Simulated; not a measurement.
# C$_{6}$H$_{16}$Cl$_{2}$N$_{2}$Sn (SMILES CC[N](C)[Sn]([Cl])([Cl])[N](C)CC): what the fields show

```csv
atom,x (Å),y (Å),z (Å)
C,-0.7793,2.0035,-0.9422
C,-1.0420,2.2458,0.5273
N,-0.7208,1.1042,1.3679
C,-1.1125,1.3159,2.7478
Sn,1.0233,0.1677,1.0374
Cl,2.8140,1.6172,0.6819
Cl,1.5254,-1.0355,2.9764
N,0.9583,-1.0251,-0.5620
C,2.1996,-1.6414,-0.9841
C,-0.2079,-1.8919,-0.6563
C,-0.6286,-2.1449,-2.0942
H,0.2840,1.8520,-1.1540
H,-1.3238,1.1271,-1.2994
H,-1.0981,2.8691,-1.5260
H,-0.5072,3.1515,0.8568
H,-2.1110,2.4538,0.6714
H,-2.2021,1.4286,2.7971
H,-0.8379,0.4616,3.3673
H,-0.6647,2.2177,3.1908
H,3.0353,-0.9550,-0.8335
H,2.4183,-2.5746,-0.4435
H,2.1662,-1.8730,-2.0534
H,-0.0255,-2.8551,-0.1528
H,-1.0396,-1.4149,-0.1269
H,0.1377,-2.6842,-2.6540
H,-1.5386,-2.7492,-2.1182
H,-0.8241,-1.2012,-2.6082
```

Geometry: PBE0-D4/def2-TZVP; core potentials replace the inner electrons of Sn.

Theory: RKS PBE0-D4/def2-TZVPP.

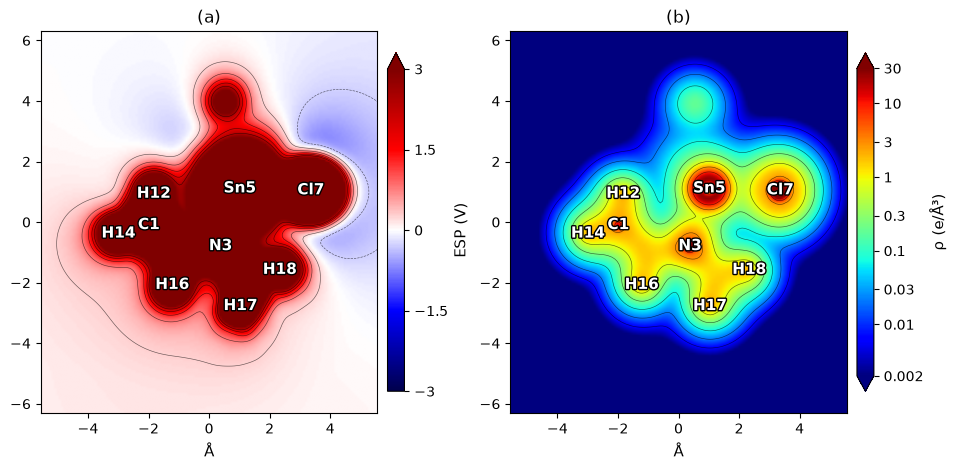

Figure 1. (a) molecular electrostatic potential; (b) electron density on the plane of atoms N3, Sn5 and Cl7.

### What does the map show?

The section cuts through C, N, Sn, Cl and H sites. Sn–N (2.01 Å): ρ is about 0.84 e/Å³ halfway. Sn–Cl (2.34 Å): the density is about 0.61 e/Å³ at the midpoint. C–H (1.09 Å): ρ is about 2 e/Å³ halfway. In this plane, outside the dense part of the molecule, the potential is most negative (−0.7 V) near Cl7.

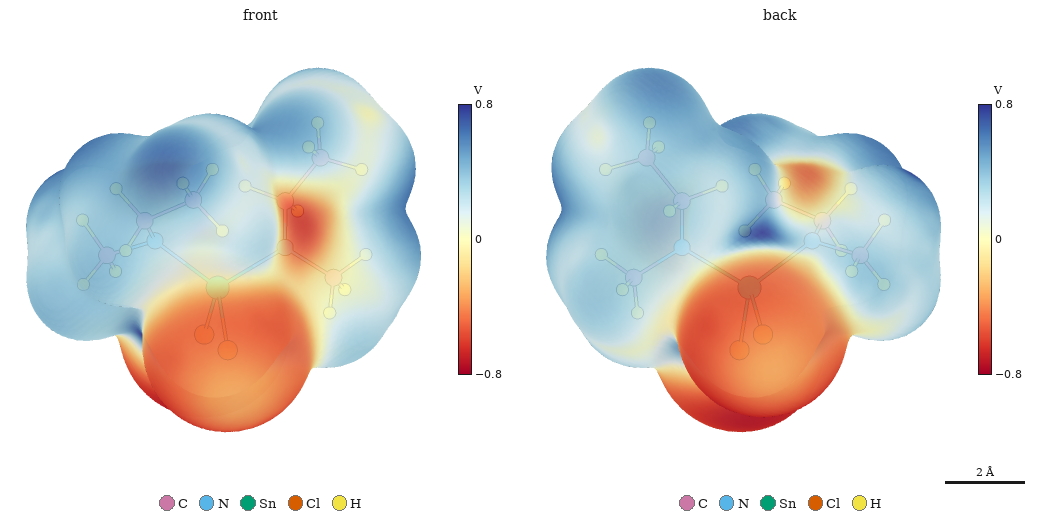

Figure 2. The molecular electrostatic potential painted on the density surface at 0.001 e/bohr³, seen from the front and from behind; the colour scale runs from red (negative) to blue (positive).

### Which sites attract a positive test charge, and which a negative one?

A positive charge is drawn to the negative regions and a negative charge to the positive ones. The most negative region (about −0.7 V) lies over Cl6 and Cl7, the most positive (about +0.7 V) over Sn5, H14 and H17.

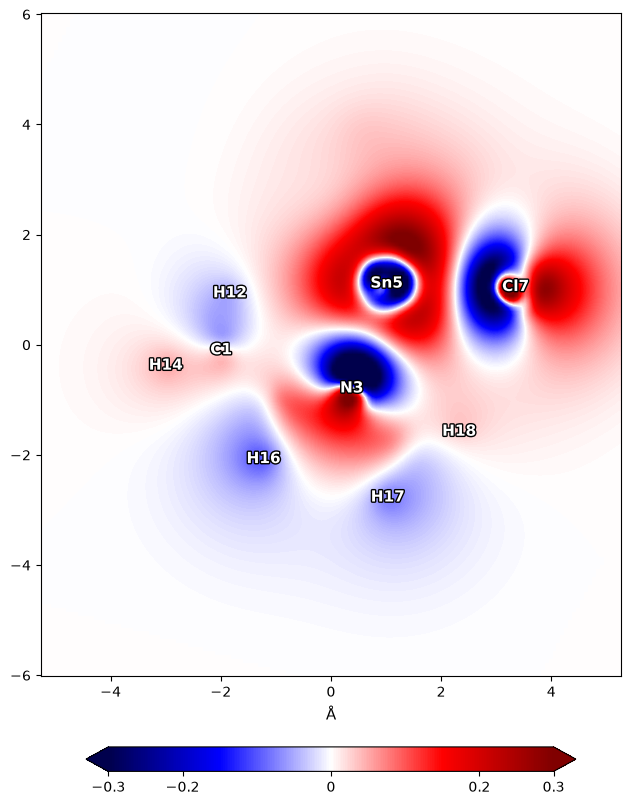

Figure 3. The LUMO on the plane of atoms N3, Sn5 and Cl7 (values in Å⁻³ᐟ²; the overall sign is arbitrary).

### Describe this orbital and give its energy.

Its weight (Hirshfeld) is mainly on Sn5 (about 35 %), Cl6 (about 20 %), Cl7 (about 15 %), N3 (about 10 %) and N8 (about 10 %). Its energy is −1.40 eV.

Time and hardware: the PBE0-D4/def2-TZVPP single point behind this (27 atoms in its input) took 7 s (wall time) on one NVIDIA H100 GPU, with 11 threads of AMD EPYC 7R13. Command: `dft run in.yaml --threads 11 --pin off --events-out ev --progress --plain --max-ram 174080MiB --backend cuda --devices 0, --max-vram 75GiB`. The host was shared with other jobs. The program was a development build.
